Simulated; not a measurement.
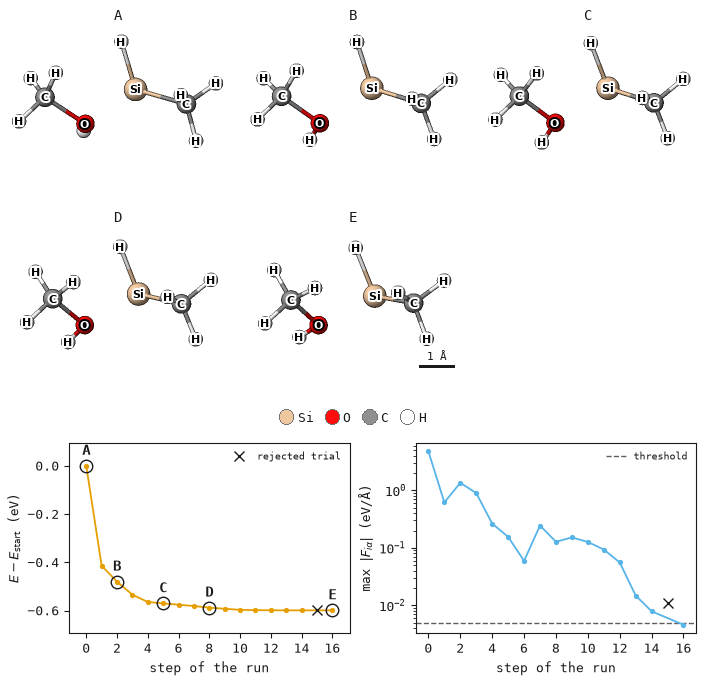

Frames of a relaxation of C2H8OSi (started from a transition state, displaced along its imaginary mode), marked on the history of the run. Style: ball-and-stick. Shown at a tilt.

The calculation used an electronic-structure code, RKS PBE0-D4/def2-TZVP.

Input file:
```yaml
crystal:
  periodic: [false, false, false]
  atoms:
    - {symbol: Si, position_ang: [-1.064193, 0.670609, 0.356768]}
    - {symbol: O, position_ang: [0.193681, -0.932731, 0.509281]}
    - {symbol: C, position_ang: [1.515139, -0.706541, 1.081522]}
    - {symbol: H, position_ang: [-0.434629, -0.958435, 1.135248]}
    - {symbol: H, position_ang: [0.062245, 1.693757, 0.405661]}
    - {symbol: C, position_ang: [-1.377889, 0.544787, -1.504625]}
    - {symbol: H, position_ang: [2.114060, -0.114756, 0.377167]}
    - {symbol: H, position_ang: [1.410195, -0.164284, 2.019807]}
    - {symbol: H, position_ang: [2.001265, -1.672378, 1.246063]}
    - {symbol: H, position_ang: [-2.004830, -0.317110, -1.741555]}
    - {symbol: H, position_ang: [-1.942848, 1.445799, -1.774382]}
    - {symbol: H, position_ang: [-0.472296, 0.511283, -2.111055]}
basis:
  gaussian: {orbitals: def2-TZVP}
hamiltonian: {xc: pbe0, dispersion: d4}
relax: {f_tol: 0.005, max_steps: 200}
```

Run as
```bash
dft run in.yaml --threads 4 --pin off --events-out ev --progress --plain --max-ram 9574MiB
```

### What happens along the run?

The largest move after the best rigid fit is that of H7, 0.79 Å. By element the largest moves are H 0.79 Å, O 0.46 Å, Si 0.33 Å, C 0.32 Å. Near-neighbour distances that change, for instance: Si1–H4 1.912 → 2.468 Å, O2–H4 0.887 → 0.963 Å, O2–C3 1.458 → 1.434 Å, Si1–C6 1.892 → 1.912 Å. Bond angles that change, for instance: H5–Si1–C6 101.5° → 96.4°, O2–C3–H7 109.0° → 106.2°. Among other motions, groups turn about O2–C3 by about 35°. After 15 accepted moves (16 points after the start) the energy has fallen by 0.599 eV. The largest force component goes from 4.8 to 0.0046 eV/Å. The line search rejected the trial step at point 15 of the run, counted from 0. From step 0 to 2: H4 moves most (0.36 Å), energy −0.480 eV. From step 2 to 5: H7 moves most (0.17 Å), energy −0.090 eV. From step 5 to 8: H7 moves most (0.29 Å), energy −0.018 eV. From step 8 to 16: H7 moves most (0.25 Å), energy −0.011 eV.

```json
{"step": "0", "E − E(0), eV": "0.0000", "largest force component, eV/Å": "4.7613", "note": ""}
{"step": "1", "E − E(0), eV": "-0.4142", "largest force component, eV/Å": "0.6194", "note": ""}
{"step": "2", "E − E(0), eV": "-0.4804", "largest force component, eV/Å": "1.3531", "note": ""}
{"step": "3", "E − E(0), eV": "-0.5344", "largest force component, eV/Å": "0.8982", "note": ""}
{"step": "4", "E − E(0), eV": "-0.5644", "largest force component, eV/Å": "0.2648", "note": ""}
{"step": "5", "E − E(0), eV": "-0.5704", "largest force component, eV/Å": "0.1555", "note": ""}
{"step": "6", "E − E(0), eV": "-0.5758", "largest force component, eV/Å": "0.0594", "note": ""}
{"step": "7", "E − E(0), eV": "-0.5814", "largest force component, eV/Å": "0.2439", "note": ""}
{"step": "8", "E − E(0), eV": "-0.5881", "largest force component, eV/Å": "0.1278", "note": ""}
{"step": "9", "E − E(0), eV": "-0.5925", "largest force component, eV/Å": "0.1518", "note": ""}
{"step": "10", "E − E(0), eV": "-0.5972", "largest force component, eV/Å": "0.1267", "note": ""}
{"step": "11", "E − E(0), eV": "-0.5982", "largest force component, eV/Å": "0.0935", "note": ""}
{"step": "12", "E − E(0), eV": "-0.5990", "largest force component, eV/Å": "0.0557", "note": ""}
{"step": "13", "E − E(0), eV": "-0.5992", "largest force component, eV/Å": "0.0148", "note": ""}
{"step": "14", "E − E(0), eV": "-0.5992", "largest force component, eV/Å": "0.0079", "note": ""}
{"step": "15", "E − E(0), eV": "-0.5992", "largest force component, eV/Å": "0.0108", "note": "rejected"}
{"step": "16", "E − E(0), eV": "-0.5992", "largest force component, eV/Å": "0.0046", "note": ""}
```

The PBE0-D4/def2-TZVP run behind this (12 atoms in its input) needed 41 s of wall time on 4 threads of Arm Neoverse V1. The host was shared, and the program was a development build.
